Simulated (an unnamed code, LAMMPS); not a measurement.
# Molecular dynamics of a frame of liquid (Li,Na,Cs)(Cl,I) from 1200 K, run at 600 K (60 atoms), part 2 of 3

How do the atoms of a frame of liquid (Li,Na,Cs)(Cl,I) from 1200 K, run at 600 K (60 atoms) move, and what local order do they keep?

unnamed code; Kohn-Sham DFT, revPBE, PAW (set soft_2), plane waves.

The cell: 10 Li, 16 Na, 4 Cs, 21 Cl and 9 I. The network of bonds at the start is that of the classical potential that made the cell. The cell was made at 1200 K but the dynamics is set to 600 K: the trajectory isn't one at 1200 K. The ion parameters were fitted for water, not for melts. Only the Γ point is sampled, in a cell whose shortest periodic width is 13 Å.

So far: Set-up; The classical run that made the cell; Dynamics at 600 K.

**3. Dynamics at 600 K (continued)**

The trajectory, sampled:

```csv
time (fs),T (K),potential (meV/atom),conserved (meV/atom)
0.0,600,0.0,0.00
9.0,638,-4.8,0.00
18.0,661,-7.9,0.00
27.0,671,-9.3,0.00
36.0,689,-12.1,0.00
45.0,698,-13.9,-0.01
54.0,683,-12.9,0.00
63.0,664,-11.5,0.00
71.0,658,-12.0,0.00
80.0,662,-13.9,0.00
89.0,669,-16.6,0.00
98.0,659,-17.2,0.00
107.0,648,-17.9,0.00
116.0,683,-24.6,0.00
125.0,714,-31.1,-0.01
134.0,711,-33.3,-0.01
```

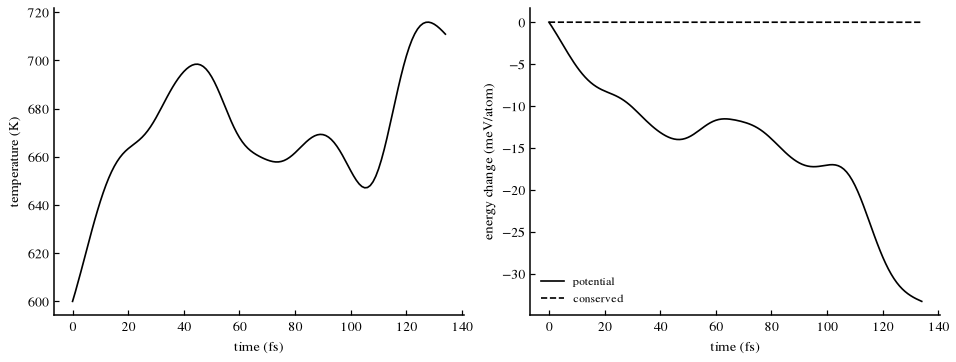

Temperature and energies against time.

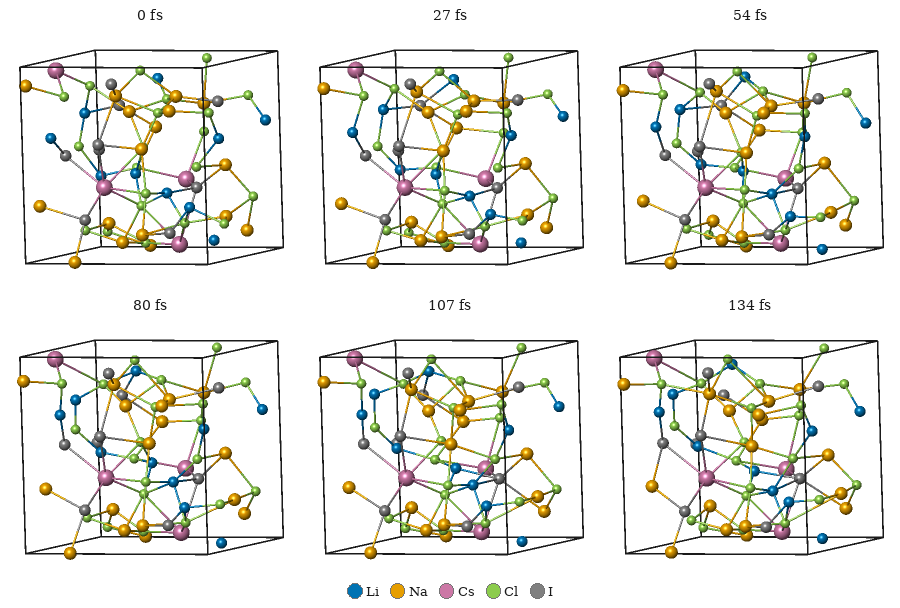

6 frames of the run. Bonds to atoms that aren't drawn are left out.

Mean square displacement from the first frame to the last: Li 1.2 Å², Na 0.72 Å², Cs 0.065 Å², Cl 0.40 Å², I 0.17 Å².

The mean square displacement by time lag:

```csv
time lag (fs),Cl (Å²),Cs (Å²),I (Å²),Li (Å²),Na (Å²)
1.0,4.9e-5,6.8e-6,1.1e-5,2.8e-4,7.5e-5
9.0,0.00394,5.5e-4,9.2e-4,0.0225,0.00605
17.0,0.0139,0.00191,0.00326,0.0773,0.0213
25.0,0.0293,0.00401,0.00695,0.156,0.0453
34.0,0.0523,0.00712,0.0126,0.262,0.0815
42.0,0.0769,0.0104,0.0189,0.363,0.121
50.0,0.104,0.0142,0.0263,0.463,0.165
58.0,0.134,0.0184,0.0348,0.562,0.213
67.0,0.168,0.0236,0.0458,0.669,0.271
```

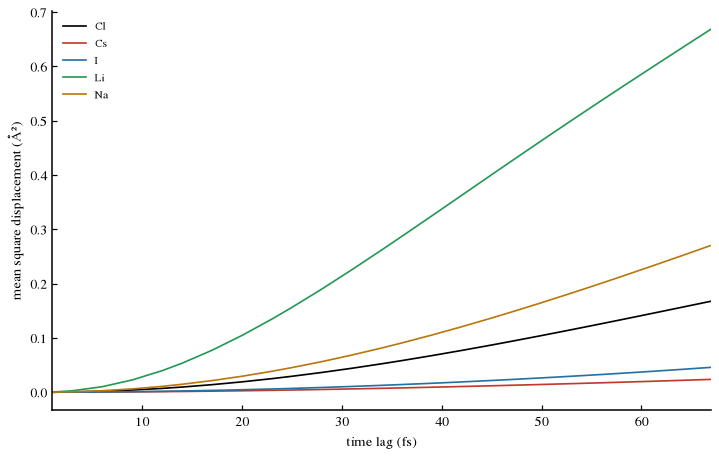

Mean square displacement, plotted against time lag.

Over the second half of 134 fs the temperature averages 674 K, rising from about 660 to 710 K (means over the first and last quarter of that half). The conserved energy stays within 0.011 meV/atom, peak to peak. From first frame to last Li has the largest mean square displacement, 1.2 Å² at the end; the farthest move is 1.76 Å. The run spans 0.13 ps, too short for its means to be equilibrium values.

**4. Distances and neighbours late in the run**

The g(r) is a mean over the second half.

Density 2.17 g/cm³, 36.35 Å³ an atom.

Mean of 15 frames. g(r), total and by pair (bins of 0.2 Å):

```csv
r (Å),total,Cl-Cl,Cl-Na,Cl-Li,Cl-I,Cl-Cs,Na-Na
2.00,0.05,0.00,0.00,0.45,0.00,0.00,0.00
2.20,0.49,0.00,0.20,3.92,0.00,0.00,0.00
2.40,0.80,0.00,0.55,5.47,0.00,0.00,0.00
2.60,1.67,0.00,5.95,2.90,0.00,0.00,0.00
2.80,1.21,0.00,4.54,1.16,0.00,0.00,0.00
3.00,1.11,0.17,2.64,1.70,0.00,0.00,0.00
3.20,0.73,0.28,1.10,0.77,0.00,1.31,0.47
3.40,1.01,0.38,1.01,0.38,0.00,5.00,0.81
3.60,0.83,0.95,0.56,0.30,0.24,3.63,0.73
3.80,0.96,1.45,0.36,0.25,1.08,1.94,1.17
4.00,1.06,2.11,0.27,0.16,1.76,0.56,0.70
4.20,1.17,2.42,0.16,0.05,2.52,1.25,1.50
4.40,1.15,2.13,0.67,0.32,2.00,0.21,1.33
4.60,1.03,1.03,0.34,0.70,1.73,0.20,2.37
4.80,0.96,0.71,0.55,0.65,2.18,0.68,0.81
5.00,1.10,1.21,0.63,1.09,1.96,0.49,0.89
5.20,0.86,0.78,0.54,1.01,0.92,0.36,1.49
5.40,0.86,0.82,0.80,1.33,0.18,0.56,1.17
5.60,1.04,0.82,1.13,1.54,1.16,0.37,1.64
5.80,1.00,0.87,1.03,1.46,0.70,0.82,0.97
6.00,1.02,0.76,1.38,1.20,0.60,1.45,0.51
6.20,0.97,0.66,1.38,1.10,0.64,1.90,0.16
6.40,0.94,0.67,1.13,1.08,1.14,1.20,0.23
```

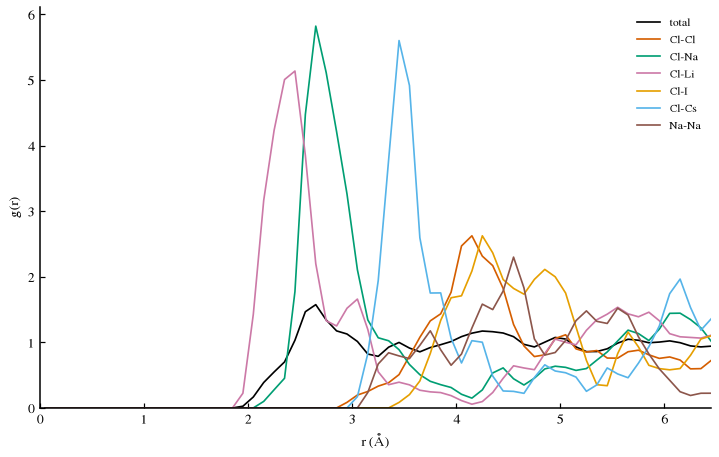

Pair distribution functions, lightly smoothed.

**5. Single point at the last frame**

The last frame is solved again with fuller output, to read the electronic structure of a thermally displaced geometry.

File input.yaml:

```yaml
crystal:
  lattice:
    - [12.9684, 0.0, 0.0]
    - [0.0, 12.9684, 0.0]
    - [0.0, 0.0, 12.9684]
  atoms:
    - { symbol: Li, position: [0.41304, 0.04067, 0.76077] }
    - { symbol: Li, position: [0.79962, 0.12341, 0.70372] }
    - { symbol: Li, position: [0.34339, 0.44563, 0.3656] }
    - { symbol: Li, position: [0.57453, 0.64043, 0.28486] }
    - { symbol: Li, position: [0.67131, 0.90633, 0.59908] }
    - { symbol: Li, position: [0.19841, 0.08039, 0.47718] }
    - { symbol: Li, position: [0.74429, 0.79783, 0.24402] }
    - { symbol: Li, position: [0.29362, 0.3207, 0.90379] }
    - { symbol: Li, position: [0.06322, 0.69156, 0.99891] }
    - { symbol: Li, position: [0.14793, 0.95426, 0.65456] }
    - { symbol: Na, position: [0.81451, 0.40932, 0.7993] }
    - { symbol: Na, position: [0.05517, 0.04018, 0.86679] }
    - { symbol: Na, position: [0.85789, 0.09639, 0.33094] }
    - { symbol: Na, position: [0.6792, 0.57675, 0.52171] }
    - { symbol: Na, position: [0.76391, 0.56401, 0.12115] }
    - { symbol: Na, position: [0.18015, 0.64081, 0.76752] }
    - { symbol: Na, position: [0.89778, 0.71015, 0.69991] }
    - { symbol: Na, position: [0.48204, 0.34181, 0.0787] }
    - { symbol: Na, position: [0.50765, 0.60501, 0.73524] }
    - { symbol: Na, position: [0.01097, 0.2554, 0.00935] }
    - { symbol: Na, position: [0.27575, 0.16959, 0.18101] }
    - { symbol: Na, position: [0.05388, 0.37527, 0.60241] }
    - { symbol: Na, position: [0.18476, 0.87678, 0.16395] }
    - { symbol: Na, position: [0.43468, 0.35671, 0.68015] }
    - { symbol: Na, position: [0.53508, 0.99893, 0.27016] }
    - { symbol: Na, position: [0.35084, 0.85693, 0.44953] }
    - { symbol: Cs, position: [0.66268, 0.04732, 0.96514] }
    - { symbol: Cs, position: [0.05438, 0.50097, 0.35004] }
    - { symbol: Cs, position: [0.38861, 0.6074, 0.06265] }
    - { symbol: Cs, position: [0.65315, 0.31276, 0.35563] }
    - { symbol: Cl, position: [0.25995, 0.34013, 0.05946] }
    - { symbol: Cl, position: [0.20021, 0.78955, 0.97926] }
    - { symbol: Cl, position: [0.62229, 0.43445, 0.95853] }
    - { symbol: Cl, position: [0.62347, 0.7238, 0.12534] }
    - { symbol: Cl, position: [0.05856, 0.58187, 0.62455] }
    - { symbol: Cl, position: [0.31552, 0.99377, 0.29446] }
    - { symbol: Cl, position: [0.42354, 0.20249, 0.81732] }
    - { symbol: Cl, position: [0.50329, 0.46171, 0.52652] }
    - { symbol: Cl, position: [0.3254, 0.00774, 0.59187] }
    - { symbol: Cl, position: [0.46539, 0.44846, 0.25006] }
    - { symbol: Cl, position: [0.77114, 0.89113, 0.73827] }
    - { symbol: Cl, position: [0.72835, 0.60155, 0.71968] }
    - { symbol: Cl, position: [0.86966, 0.16938, 0.85188] }
    - { symbol: Cl, position: [0.22983, 0.30143, 0.4074] }
    - { symbol: Cl, position: [0.04973, 0.83093, 0.78465] }
    - { symbol: Cl, position: [0.32869, 0.48483, 0.80881] }
    - { symbol: Cl, position: [0.1154, 0.06092, 0.05626] }
    - { symbol: Cl, position: [0.729, 0.95921, 0.25502] }
    - { symbol: Cl, position: [0.7444, 0.58897, 0.31454] }
    - { symbol: Cl, position: [0.58993, 0.76328, 0.45233] }
    - { symbol: Cl, position: [0.48614, 0.15256, 0.12557] }
    - { symbol: I, position: [0.66079, 0.08136, 0.53337] }
    - { symbol: I, position: [0.99895, 0.48034, 0.9212] }
    - { symbol: I, position: [0.13312, 0.2023, 0.73312] }
    - { symbol: I, position: [0.94014, 0.74997, 0.13308] }
    - { symbol: I, position: [0.44456, 0.85342, 0.80712] }
    - { symbol: I, position: [0.90348, 0.29168, 0.20766] }
    - { symbol: I, position: [0.01665, 0.99404, 0.47305] }
    - { symbol: I, position: [0.82237, 0.35759, 0.58696] }
    - { symbol: I, position: [0.2889, 0.67202, 0.32367] }
kpoints:
  mp_grid: { grid: [1, 1, 1] }
hamiltonian:
  xc: revpbe
scf:
  occupations: { method: fixed }
output:
  forces: true
  stress: true
  populations: true
  dos:
    method: { smearing: { sigma: 0.15 } }
    de: 0.1
    projected: { site_lists: { Cl: [Cl], Cs: [Cs], I: [I], Li: [Li], Na: [Na] } }
  eigenvalues: true
  write_density: true
  write_potential: true
  volumetric_format: npy
  elf: true
```

Started as:

```
$ dft run input.yaml --threads 4 --pin off --max-ram 8192MiB --backend cpu --events-out ev --progress --plain --runs-dir out
```

Numbers of over 12 decimals in the logs are rounded to 6 here.

The log of the run:

```text
[...]
Crystal: 60 atoms, lattice volume = 2181.018 Å³
Basis set: ecut = 420 eV, 42691 PW (Γ), exchange–correlation on 180×180×180 points (8 copies of the dense FFT grid, shifted against one another)
Bands: 315, of which v1, the nominal top of the filled ones, is band 255 counted from 1 (254 counted from 0)
Symmetry: 1 space group operations
[...]
k-points: 1
[...]
SCF iter   1: F=—  HF=-139070.577720 eV  |F-HF|=—  |Δ(HF+E_count)|=         —  Δρ=2.07e-3  dr2=1.53e-1  ethr=1.77e-3  ⟨swp⟩=6.0  Hψ=990  notcnv=0  defer=57
[...]
SCF iter   8: F=-139070.515833 eV  HF=-139070.515833 eV  |F-HF|=2.68e-8  |Δ(HF+E_count)|=   2.36e-7  Δρ=7.72e-7  dr2=1.86e-8  ethr=1.96e-11  ⟨swp⟩=26.0  Hψ=3245  notcnv=0
SCF 1 converged in 8 iterations: F = -139070.515833 eV  dr2 = 1.86e-8
[...]
WARN: The input density's exchange-correlation potential varies sharply where the density is thin. Do not read a vacuum level from v_tot or v_xc, or from such a field of the output density. On a cell that repeats whose density bears no net charge and no dipole along the vacuum's axis use v_es (v_loc + v_h of the components); [...]
SCF converged after 8 iterations
Free energy (F): -139070.515833 eV
[...]
Internal energy: -139070.515833 eV  (E = F + TS)
E sigma→0 (E₀):  -139070.515833 eV
Fermi energy:    0.774431 eV
[...]
--- Forces (eV/Å), atoms counted from 1 ---
  atom   1  Li    -0.27705792     0.12294268    -0.34533979
  atom   2  Li    -0.00841721    -0.30500042    -0.44462417
  atom   3  Li    -0.11549979    -0.12506468     0.50510729
  atom   4  Li    -0.01845253     0.13481998     0.16620599
  atom   5  Li    -0.06806421    -1.04634641     0.21936749
  atom   6  Li     0.45892238     0.45839396    -0.19589119
  atom   7  Li     0.13345035    -0.93988782    -0.17555743
  atom   8  Li     0.13223402    -0.20951844    -1.19578710
  atom   9  Li     0.00026251    -0.19950981    -0.44462450
  atom  10  Li    -0.15557020    -0.14840022     0.14503471
  atom  11  Na    -0.37462382     0.23841632     0.59542417
  atom  12  Na    -0.33180447    -0.59219376     0.17378158
  atom  13  Na     0.18446488    -0.11080284     0.09957292
  atom  14  Na     0.11082565     0.08626235    -0.05407057
[...]
atom  59  I      0.09112613    -0.35893259    -0.62255643
  atom  60  I     -0.13694661    -0.07203426     0.12449188
  max |Σ_I F_I| component: 5.22e-5 eV/Å
--- Stress (GPa, compression-positive) ---
        0.503660      -0.166350      -0.147408
       -0.166350       0.268103      -0.069864
       -0.147409      -0.069864       0.931666
  P = ⅓ Tr σ = 0.5678 GPa (5.678 kbar)
--- Band table (eV) ---
[...]
--- Löwdin populations: 60 sites ---
  site symbol       q [e]
     0     Li      2.2974
     1     Li      2.2944
     2     Li      2.2975
[...]
59      I     17.6340
  spilling = 0.002885 (of n_electrons = 510.000000)
```

It took 22 s on 4 threads of Arm Neoverse V2, shared host; peak memory 2.4 GiB.

The program notes that the exchange-correlation potential is rough where the density is thin.

Numbers from this run:

* free energy: -139070.5158 eV
* free energy per atom: -2317.8419 eV/atom
* SCF cycles: 8
* pressure: 0.5678 GPa
* r.m.s. force component: 0.3163 eV/Å
* longest force: 1.221 eV/Å
* Fermi energy: 0.7744 eV
* gap (highest filled to lowest empty level): 3.409 eV
* spilling of the projection: 0.002885

Length of the force by element:

```csv
element,coordination,atoms,mean length of the force (eV/Å),spread,least,most
Cl,all,21,0.498,0.226,0.155,0.885
Cs,all,4,0.335,0.183,0.0803,0.589
I,all,9,0.524,0.242,0.199,0.948
Li,all,10,0.643,0.322,0.215,1.22
Na,all,16,0.388,0.191,0.150,0.800
```

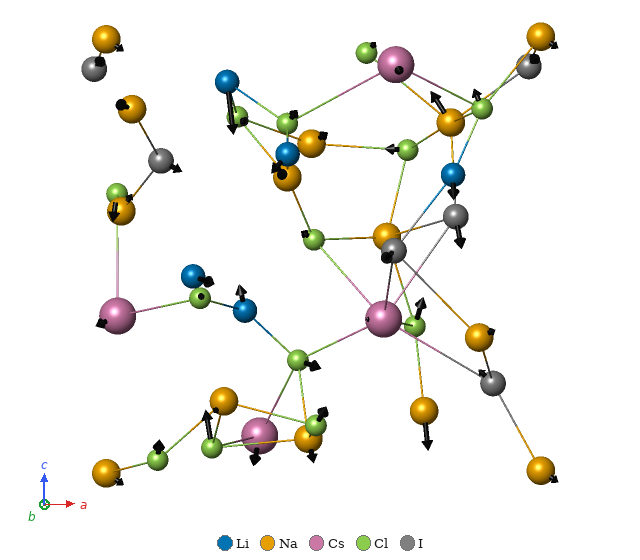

Forces as arrows; the longest in the cell is 1.22 eV/Å. Drawn is a slice 8 Å thick, seen along the normal of the ac plane. Bonds to atoms that aren't drawn are left out.

Löwdin charges by element (they lack the spilled electrons, 0.025 e an atom on average):

```csv
element,coordination,atoms,mean charge (e),spread,least,most
Cl,all,21,-0.706,0.0138,-0.731,-0.673
Cs,all,4,0.820,0.0146,0.805,0.844
I,all,9,-0.629,0.0132,-0.652,-0.607
Li,all,10,0.702,0.0079,0.681,0.712
Na,all,16,0.729,0.0207,0.694,0.760
```

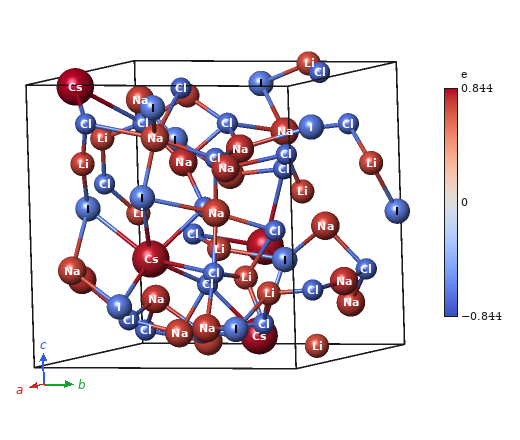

Atoms coloured by Löwdin charge. Bonds to atoms that aren't drawn are left out. Some periodic images of atoms are drawn too.

(Part 2 of 3 ends here.)

[Logs are printed without paths, hosts, clocks, repeated set-up lines and the standing remarks that a program may print on its own settings, such as how far it seeks lower states.]

[Hosts, paths, dates, database ids (printed as entryN), source tags and the programs' standing remarks are cut or masked in the printed files.]
